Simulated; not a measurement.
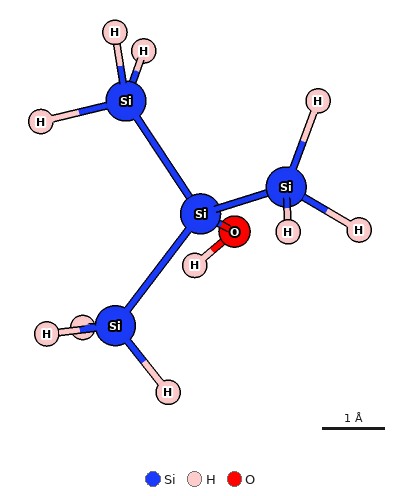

*The input geometry (ball-and-stick view, seen at a tilt).*

Bond lengths as drawn: H–O 1.01 Å, H–Si 1.32 to 1.56 Å, O–Si 1.72 Å and Si–Si 2.23 to 2.32 Å.

# Molecular dynamics, with input and output: Si$_{4}$H$_{10}$O (part 1 of 3)

The run: molecular dynamics of Si$_{4}$H$_{10}$O. Method and program: RKS LDA/STO-3G.

It belongs to a series of runs on one base structure; here: dynamics from the last frame of an earlier run.

Input file:
```yaml
crystal:
  periodic: [false, false, false]
  atoms:
    - { symbol: Si, position_ang: [0.155174, -0.110482, -0.090626] }
    - { symbol: Si, position_ang: [-0.037487, 0.054115, 2.218815] }
    - { symbol: H, position_ang: [-0.558779, 1.233193, 2.972576] }
    - { symbol: H, position_ang: [-0.890667, -0.982812, 2.766824] }
    - { symbol: H, position_ang: [1.160634, -0.154644, 3.030436] }
    - { symbol: Si, position_ang: [2.219664, 0.210584, -0.856257] }
    - { symbol: H, position_ang: [3.005729, -0.766146, -1.746521] }
    - { symbol: H, position_ang: [2.020687, 1.044052, -1.999829] }
    - { symbol: H, position_ang: [3.400724, 0.89604, -0.100237] }
    - { symbol: O, position_ang: [-1.087904, 1.057619, -0.294707] }
    - { symbol: H, position_ang: [-2.010324, 0.65006, -0.270491] }
    - { symbol: Si, position_ang: [-1.126026, -1.870948, -0.807888] }
    - { symbol: H, position_ang: [-2.334791, -1.623585, -0.281237] }
    - { symbol: H, position_ang: [-1.165568, -1.72765, -2.197205] }
    - { symbol: H, position_ang: [-1.017798, -3.137874, -0.443709] }
basis:
  gaussian: { orbitals: STO-3G }
hamiltonian:
  xc: lda
md:
  timestep: 0.25
  n_steps: 166
  ensemble: nve
  temperature: 300.0
  initial_velocities: maxwell_boltzmann
  seed: 263000
```

Launch command:
```bash
dft run input.yaml --threads 1 --pin off --max-ram 2048MiB --backend cpu --events-out ev --progress --plain --runs-dir out
```

Output:
```
Engine: dft, aarch64-unknown-linux-gnu
Functional definition: SPW92
  exchange = slater_x
  correlation = pw_c
665 factors; integrals over basis functions are off by at most 1.5e-5 eV
mean field evaluation 1: about -33174.1612 eV, gradient 3.3e1 eV
mean field evaluation 2: about -33139.1044 eV, gradient 1.1e2 eV
mean field evaluation 4: about -33177.8781 eV, gradient 5.5e0 eV
mean field evaluation 8: about -33177.9128 eV, gradient 5.7e-2 eV
mean field -33177.91279127 eV, -1219.2658062820 hartree, gradient 5.9e-5 eV, S^2 0.000000; 0 other end points of the search recorded, 0 dependent functions left out
the calculation of the forces begins
reference -33177.91281765 eV, -1219.2658072517 hartree; 37, 37 occupied and 14, 14 virtual orbitals, 665 factors
md step     0: t =     0.00 fs  T =   300.0 K  F+E_penalty+E_count = -33177.91279127 eV  E_kin = 0.504114 eV  conserved = -33177.40867727 eV  (23 SCF iters)
these checks for a lower state are left out or cut short: starts, cluster_reference, orbital_swaps, neighbouring_geometries, increment
665 factors; integrals over basis functions are off by at most 1.5e-5 eV
mean field evaluation 16: about -33177.9875 eV, gradient 2.7e-1 eV
mean field -33177.91393963 eV, -1219.2658484837 hartree, gradient 8.9e-6 eV, S^2 0.000000; 0 other end points of the search recorded, 0 dependent functions left out
the calculation of the forces begins
reference -33177.91396602 eV, -1219.2658494535 hartree; 37, 37 occupied and 14, 14 virtual orbitals, 665 factors
md step     1: t =     0.25 fs  T =   300.6 K  F+E_penalty+E_count = -33177.91393963 eV  E_kin = 0.505188 eV  conserved = -33177.40875132 eV  (20 SCF iters)
[... from here on the SCF iterations and repeated set-up lines of each step are left out, up to the last step ...]
md step     2: t =     0.50 fs  T =   316.4 K  F+E_penalty+E_count = -33177.94055043 eV  E_kin = 0.531598 eV  conserved = -33177.40895276 eV  (21 SCF iters)
md step     3: t =     0.75 fs  T =   345.3 K  F+E_penalty+E_count = -33177.98942891 eV  E_kin = 0.580172 eV  conserved = -33177.40925701 eV  (21 SCF iters)
md step     4: t =     1.00 fs  T =   384.5 K  F+E_penalty+E_count = -33178.05574973 eV  E_kin = 0.646122 eV  conserved = -33177.40962731 eV  (21 SCF iters)
md step     5: t =     1.25 fs  T =   430.6 K  F+E_penalty+E_count = -33178.13361832 eV  E_kin = 0.723596 eV  conserved = -33177.41002259 eV  (21 SCF iters)
md step     6: t =     1.50 fs  T =   479.8 K  F+E_penalty+E_count = -33178.21670958 eV  E_kin = 0.806306 eV  conserved = -33177.41040321 eV  (21 SCF iters)
md step     7: t =     1.75 fs  T =   528.5 K  F+E_penalty+E_count = -33178.29888628 eV  E_kin = 0.888151 eV  conserved = -33177.41073550 eV  (26 SCF iters)
md step     8: t =     2.00 fs  T =   573.5 K  F+E_penalty+E_count = -33178.37472177 eV  E_kin = 0.963724 eV  conserved = -33177.41099729 eV  (26 SCF iters)
md step     9: t =     2.25 fs  T =   612.2 K  F+E_penalty+E_count = -33178.43987202 eV  E_kin = 1.028697 eV  conserved = -33177.41117534 eV  (26 SCF iters)
md step    10: t =     2.50 fs  T =   642.7 K  F+E_penalty+E_count = -33178.49129486 eV  E_kin = 1.080029 eV  conserved = -33177.41126545 eV  (26 SCF iters)
md step    11: t =     2.75 fs  T =   664.2 K  F+E_penalty+E_count = -33178.52732605 eV  E_kin = 1.116054 eV  conserved = -33177.41127201 eV  (26 SCF iters)
md step    12: t =     3.00 fs  T =   676.3 K  F+E_penalty+E_count = -33178.54763538 eV  E_kin = 1.136432 eV  conserved = -33177.41120342 eV  (26 SCF iters)
md step    13: t =     3.25 fs  T =   679.6 K  F+E_penalty+E_count = -33178.55310106 eV  E_kin = 1.142029 eV  conserved = -33177.41107199 eV  (26 SCF iters)
md step    14: t =     3.50 fs  T =   675.3 K  F+E_penalty+E_count = -33178.54562244 eV  E_kin = 1.134730 eV  conserved = -33177.41089260 eV  (25 SCF iters)
md step    15: t =     3.75 fs  T =   664.9 K  F+E_penalty+E_count = -33178.52789011 eV  E_kin = 1.117210 eV  conserved = -33177.41068036 eV  (25 SCF iters)
md step    16: t =     4.00 fs  T =   650.3 K  F+E_penalty+E_count = -33178.50313316 eV  E_kin = 1.092679 eV  conserved = -33177.41045399 eV  (25 SCF iters)
md step    17: t =     4.25 fs  T =   633.6 K  F+E_penalty+E_count = -33178.47484236 eV  E_kin = 1.064611 eV  conserved = -33177.41023107 eV  (25 SCF iters)
md step    18: t =     4.50 fs  T =   616.8 K  F+E_penalty+E_count = -33178.44649419 eV  E_kin = 1.036468 eV  conserved = -33177.41002663 eV  (26 SCF iters)
md step    19: t =     4.75 fs  T =   601.9 K  F+E_penalty+E_count = -33178.42129415 eV  E_kin = 1.011439 eV  conserved = -33177.40985542 eV  (24 SCF iters)
md step    20: t =     5.00 fs  T =   590.5 K  F+E_penalty+E_count = -33178.40195180 eV  E_kin = 0.992226 eV  conserved = -33177.40972607 eV  (20 SCF iters)
md step    21: t =     5.25 fs  T =   583.7 K  F+E_penalty+E_count = -33178.39052834 eV  E_kin = 0.980884 eV  conserved = -33177.40964475 eV  (20 SCF iters)
md step    22: t =     5.50 fs  T =   582.5 K  F+E_penalty+E_count = -33178.38835679 eV  E_kin = 0.978748 eV  conserved = -33177.40960900 eV  (20 SCF iters)
md step    23: t =     5.75 fs  T =   587.0 K  F+E_penalty+E_count = -33178.39606176 eV  E_kin = 0.986450 eV  conserved = -33177.40961158 eV  (20 SCF iters)
md step    24: t =     6.00 fs  T =   597.5 K  F+E_penalty+E_count = -33178.41365837 eV  E_kin = 1.004015 eV  conserved = -33177.40964307 eV  (20 SCF iters)
md step    25: t =     6.25 fs  T =   613.6 K  F+E_penalty+E_count = -33178.44070369 eV  E_kin = 1.031013 eV  conserved = -33177.40969059 eV  (20 SCF iters)
md step    26: t =     6.50 fs  T =   634.8 K  F+E_penalty+E_count = -33178.47647622 eV  E_kin = 1.066732 eV  conserved = -33177.40974462 eV  (20 SCF iters)
md step    27: t =     6.75 fs  T =   660.8 K  F+E_penalty+E_count = -33178.52012794 eV  E_kin = 1.110331 eV  conserved = -33177.40979705 eV  (20 SCF iters)
md step    28: t =     7.00 fs  T =   690.9 K  F+E_penalty+E_count = -33178.57079355 eV  E_kin = 1.160946 eV  conserved = -33177.40984737 eV  (20 SCF iters)
md step    29: t =     7.25 fs  T =   724.7 K  F+E_penalty+E_count = -33178.62762091 eV  E_kin = 1.217722 eV  conserved = -33177.40989918 eV  (20 SCF iters)
md step    30: t =     7.50 fs  T =   761.6 K  F+E_penalty+E_count = -33178.68973079 eV  E_kin = 1.279775 eV  conserved = -33177.40995545 eV  (26 SCF iters)
md step    31: t =     7.75 fs  T =   801.1 K  F+E_penalty+E_count = -33178.75613690 eV  E_kin = 1.346111 eV  conserved = -33177.41002639 eV  (26 SCF iters)
md step    32: t =     8.00 fs  T =   842.4 K  F+E_penalty+E_count = -33178.82562405 eV  E_kin = 1.415506 eV  conserved = -33177.41011852 eV  (26 SCF iters)
md step    33: t =     8.25 fs  T =   884.6 K  F+E_penalty+E_count = -33178.89665075 eV  E_kin = 1.486413 eV  conserved = -33177.41023769 eV  (26 SCF iters)
md step    34: t =     8.50 fs  T =   926.5 K  F+E_penalty+E_count = -33178.96728405 eV  E_kin = 1.556901 eV  conserved = -33177.41038337 eV  (26 SCF iters)
md step    35: t =     8.75 fs  T =   966.8 K  F+E_penalty+E_count = -33179.03520447 eV  E_kin = 1.624653 eV  conserved = -33177.41055185 eV  (26 SCF iters)
md step    36: t =     9.00 fs  T =  1004.0 K  F+E_penalty+E_count = -33179.09777447 eV  E_kin = 1.687041 eV  conserved = -33177.41073394 eV  (26 SCF iters)
md step    37: t =     9.25 fs  T =  1036.2 K  F+E_penalty+E_count = -33179.15217731 eV  E_kin = 1.741258 eV  conserved = -33177.41091924 eV  (26 SCF iters)
md step    38: t =     9.50 fs  T =  1062.0 K  F+E_penalty+E_count = -33179.19559836 eV  E_kin = 1.784506 eV  conserved = -33177.41109251 eV  (26 SCF iters)
md step    39: t =     9.75 fs  T =  1079.6 K  F+E_penalty+E_count = -33179.22544834 eV  E_kin = 1.814208 eV  conserved = -33177.41123987 eV  (26 SCF iters)
md step    40: t =    10.00 fs  T =  1088.0 K  F+E_penalty+E_count = -33179.23959014 eV  E_kin = 1.828245 eV  conserved = -33177.41134539 eV  (24 SCF iters)
md step    41: t =    10.25 fs  T =  1086.2 K  F+E_penalty+E_count = -33179.23657013 eV  E_kin = 1.825174 eV  conserved = -33177.41139566 eV  (26 SCF iters)
md step    42: t =    10.50 fs  T =  1073.8 K  F+E_penalty+E_count = -33179.21582623 eV  E_kin = 1.804447 eV  conserved = -33177.41137969 eV  (26 SCF iters)
md step    43: t =    10.75 fs  T =  1051.3 K  F+E_penalty+E_count = -33179.17786105 eV  E_kin = 1.766572 eV  conserved = -33177.41128892 eV  (26 SCF iters)
md step    44: t =    11.00 fs  T =  1019.6 K  F+E_penalty+E_count = -33179.12436345 eV  E_kin = 1.713244 eV  conserved = -33177.41111933 eV  (26 SCF iters)
md step    45: t =    11.25 fs  T =   980.4 K  F+E_penalty+E_count = -33179.05825362 eV  E_kin = 1.647381 eV  conserved = -33177.41087283 eV  (26 SCF iters)
md step    46: t =    11.50 fs  T =   936.1 K  F+E_penalty+E_count = -33178.98363008 eV  E_kin = 1.573068 eV  conserved = -33177.41056164 eV  (26 SCF iters)
md step    47: t =    11.75 fs  T =   889.9 K  F+E_penalty+E_count = -33178.90558414 eV  E_kin = 1.495380 eV  conserved = -33177.41020417 eV  (26 SCF iters)
md step    48: t =    12.00 fs  T =   845.1 K  F+E_penalty+E_count = -33178.82988493 eV  E_kin = 1.420056 eV  conserved = -33177.40982885 eV  (20 SCF iters)
md step    49: t =    12.25 fs  T =   805.2 K  F+E_penalty+E_count = -33178.76252843 eV  E_kin = 1.353056 eV  conserved = -33177.40947286 eV  (20 SCF iters)
md step    50: t =    12.50 fs  T =   773.6 K  F+E_penalty+E_count = -33178.70918066 eV  E_kin = 1.300008 eV  conserved = -33177.40917229 eV  (20 SCF iters)
md step    51: t =    12.75 fs  T =   753.2 K  F+E_penalty+E_count = -33178.67459651 eV  E_kin = 1.265633 eV  conserved = -33177.40896303 eV  (20 SCF iters)
md step    52: t =    13.00 fs  T =   745.8 K  F+E_penalty+E_count = -33178.66207719 eV  E_kin = 1.253206 eV  conserved = -33177.40887116 eV  (20 SCF iters)
md step    53: t =    13.25 fs  T =   752.3 K  F+E_penalty+E_count = -33178.67307088 eV  E_kin = 1.264163 eV  conserved = -33177.40890779 eV  (20 SCF iters)
md step    54: t =    13.50 fs  T =   772.4 K  F+E_penalty+E_count = -33178.70699030 eV  E_kin = 1.297921 eV  conserved = -33177.40906946 eV  (20 SCF iters)
md step    55: t =    13.75 fs  T =   804.5 K  F+E_penalty+E_count = -33178.76127634 eV  E_kin = 1.351940 eV  conserved = -33177.40933603 eV  (20 SCF iters)
md step    56: t =    14.00 fs  T =   846.3 K  F+E_penalty+E_count = -33178.83170557 eV  E_kin = 1.422030 eV  conserved = -33177.40967516 eV  (20 SCF iters)
md step    57: t =    14.25 fs  T =   894.3 K  F+E_penalty+E_count = -33178.91288193 eV  E_kin = 1.502833 eV  conserved = -33177.41004867 eV  (26 SCF iters)
md step    58: t =    14.50 fs  T =   945.3 K  F+E_penalty+E_count = -33178.99882684 eV  E_kin = 1.588408 eV  conserved = -33177.41041933 eV  (26 SCF iters)
md step    59: t =    14.75 fs  T =   995.5 K  F+E_penalty+E_count = -33179.08356948 eV  E_kin = 1.672817 eV  conserved = -33177.41075211 eV  (26 SCF iters)
md step    60: t =    15.00 fs  T =  1041.8 K  F+E_penalty+E_count = -33179.16167275 eV  E_kin = 1.750650 eV  conserved = -33177.41102317 eV  (26 SCF iters)
md step    61: t =    15.25 fs  T =  1081.5 K  F+E_penalty+E_count = -33179.22862512 eV  E_kin = 1.817407 eV  conserved = -33177.41121830 eV  (25 SCF iters)
md step    62: t =    15.50 fs  T =  1112.7 K  F+E_penalty+E_count = -33179.28108700 eV  E_kin = 1.869756 eV  conserved = -33177.41133128 eV  (26 SCF iters)
md step    63: t =    15.75 fs  T =  1134.0 K  F+E_penalty+E_count = -33179.31699875 eV  E_kin = 1.905634 eV  conserved = -33177.41136432 eV  (26 SCF iters)
md step    64: t =    16.00 fs  T =  1145.1 K  F+E_penalty+E_count = -33179.33556459 eV  E_kin = 1.924240 eV  conserved = -33177.41132475 eV  (26 SCF iters)
md step    65: t =    16.25 fs  T =  1146.1 K  F+E_penalty+E_count = -33179.33714693 eV  E_kin = 1.925922 eV  conserved = -33177.41122494 eV  (26 SCF iters)
md step    66: t =    16.50 fs  T =  1137.8 K  F+E_penalty+E_count = -33179.32309082 eV  E_kin = 1.912012 eV  conserved = -33177.41107869 eV  (26 SCF iters)
md step    67: t =    16.75 fs  T =  1121.5 K  F+E_penalty+E_count = -33179.29550867 eV  E_kin = 1.884608 eV  conserved = -33177.41090094 eV  (26 SCF iters)
md step    68: t =    17.00 fs  T =  1098.8 K  F+E_penalty+E_count = -33179.25704199 eV  E_kin = 1.846334 eV  conserved = -33177.41070842 eV  (26 SCF iters)
md step    69: t =    17.25 fs  T =  1071.2 K  F+E_penalty+E_count = -33179.21061561 eV  E_kin = 1.800097 eV  conserved = -33177.41051846 eV  (26 SCF iters)
md step    70: t =    17.50 fs  T =  1040.8 K  F+E_penalty+E_count = -33179.15919526 eV  E_kin = 1.748856 eV  conserved = -33177.41033927 eV  (26 SCF iters)
md step    71: t =    17.75 fs  T =  1008.9 K  F+E_penalty+E_count = -33179.10559827 eV  E_kin = 1.695415 eV  conserved = -33177.41018307 eV  (26 SCF iters)
md step    72: t =    18.00 fs  T =   977.3 K  F+E_penalty+E_count = -33179.05232749 eV  E_kin = 1.642274 eV  conserved = -33177.41005381 eV  (26 SCF iters)
md step    73: t =    18.25 fs  T =   947.1 K  F+E_penalty+E_count = -33179.00148792 eV  E_kin = 1.591534 eV  conserved = -33177.40995415 eV  (26 SCF iters)
md step    74: t =    18.50 fs  T =   919.4 K  F+E_penalty+E_count = -33178.95476016 eV  E_kin = 1.544881 eV  conserved = -33177.40987949 eV  (26 SCF iters)
md step    75: t =    18.75 fs  T =   894.8 K  F+E_penalty+E_count = -33178.91345107 eV  E_kin = 1.503627 eV  conserved = -33177.40982376 eV  (26 SCF iters)
md step    76: t =    19.00 fs  T =   874.1 K  F+E_penalty+E_count = -33178.87858360 eV  E_kin = 1.468806 eV  conserved = -33177.40977752 eV  (26 SCF iters)
md step    77: t =    19.25 fs  T =   857.7 K  F+E_penalty+E_count = -33178.85101385 eV  E_kin = 1.441278 eV  conserved = -33177.40973540 eV  (26 SCF iters)
md step    78: t =    19.50 fs  T =   846.1 K  F+E_penalty+E_count = -33178.83152122 eV  E_kin = 1.421829 eV  conserved = -33177.40969260 eV  (26 SCF iters)
md step    79: t =    19.75 fs  T =   839.8 K  F+E_penalty+E_count = -33178.82086020 eV  E_kin = 1.411210 eV  conserved = -33177.40965037 eV  (26 SCF iters)
md step    80: t =    20.00 fs  T =   839.2 K  F+E_penalty+E_count = -33178.81973764 eV  E_kin = 1.410123 eV  conserved = -33177.40961439 eV  (20 SCF iters)
md step    81: t =    20.25 fs  T =   844.5 K  F+E_penalty+E_count = -33178.82872211 eV  E_kin = 1.419127 eV  conserved = -33177.40959508 eV  (24 SCF iters)
md step    82: t =    20.50 fs  T =   856.1 K  F+E_penalty+E_count = -33178.84809544 eV  E_kin = 1.438492 eV  conserved = -33177.40960357 eV  (26 SCF iters)
md step    83: t =    20.75 fs  T =   873.6 K  F+E_penalty+E_count = -33178.87768398 eV  E_kin = 1.468035 eV  conserved = -33177.40964917 eV  (26 SCF iters)
md step    84: t =    21.00 fs  T =   896.8 K  F+E_penalty+E_count = -33178.91670998 eV  E_kin = 1.506971 eV  conserved = -33177.40973874 eV  (26 SCF iters)
md step    85: t =    21.25 fs  T =   924.7 K  F+E_penalty+E_count = -33178.96369663 eV  E_kin = 1.553823 eV  conserved = -33177.40987387 eV  (26 SCF iters)
md step    86: t =    21.50 fs  T =   956.0 K  F+E_penalty+E_count = -33179.01645576 eV  E_kin = 1.606406 eV  conserved = -33177.41004980 eV  (26 SCF iters)
md step    87: t =    21.75 fs  T =   989.0 K  F+E_penalty+E_count = -33179.07216775 eV  E_kin = 1.661911 eV  conserved = -33177.41025662 eV  (26 SCF iters)
md step    88: t =    22.00 fs  T =  1021.8 K  F+E_penalty+E_count = -33179.12754117 eV  E_kin = 1.717062 eV  conserved = -33177.41047934 eV  (26 SCF iters)
md step    89: t =    22.25 fs  T =  1052.3 K  F+E_penalty+E_count = -33179.17903768 eV  E_kin = 1.768333 eV  conserved = -33177.41070444 eV  (26 SCF iters)
md step    90: t =    22.50 fs  T =  1078.4 K  F+E_penalty+E_count = -33179.22311690 eV  E_kin = 1.812203 eV  conserved = -33177.41091439 eV  (26 SCF iters)
md step    91: t =    22.75 fs  T =  1098.2 K  F+E_penalty+E_count = -33179.25649935 eV  E_kin = 1.845405 eV  conserved = -33177.41109394 eV  (26 SCF iters)
md step    92: t =    23.00 fs  T =  1110.0 K  F+E_penalty+E_count = -33179.27640896 eV  E_kin = 1.865180 eV  conserved = -33177.41122890 eV  (26 SCF iters)
md step    93: t =    23.25 fs  T =  1112.5 K  F+E_penalty+E_count = -33179.28079479 eV  E_kin = 1.869487 eV  conserved = -33177.41130824 eV  (26 SCF iters)
md step    94: t =    23.50 fs  T =  1105.2 K  F+E_penalty+E_count = -33179.26851731 eV  E_kin = 1.857196 eV  conserved = -33177.41132129 eV  (26 SCF iters)
md step    95: t =    23.75 fs  T =  1088.0 K  F+E_penalty+E_count = -33179.23950385 eV  E_kin = 1.828243 eV  conserved = -33177.41126121 eV  (26 SCF iters)
```

Time and hardware: the LDA/STO-3G dynamics run behind this (15 atoms in its input) took 7.9 min of wall time on one thread of Arm Neoverse V1, with a peak memory of 0.1 GiB. The host was shared, and the program was a development build.
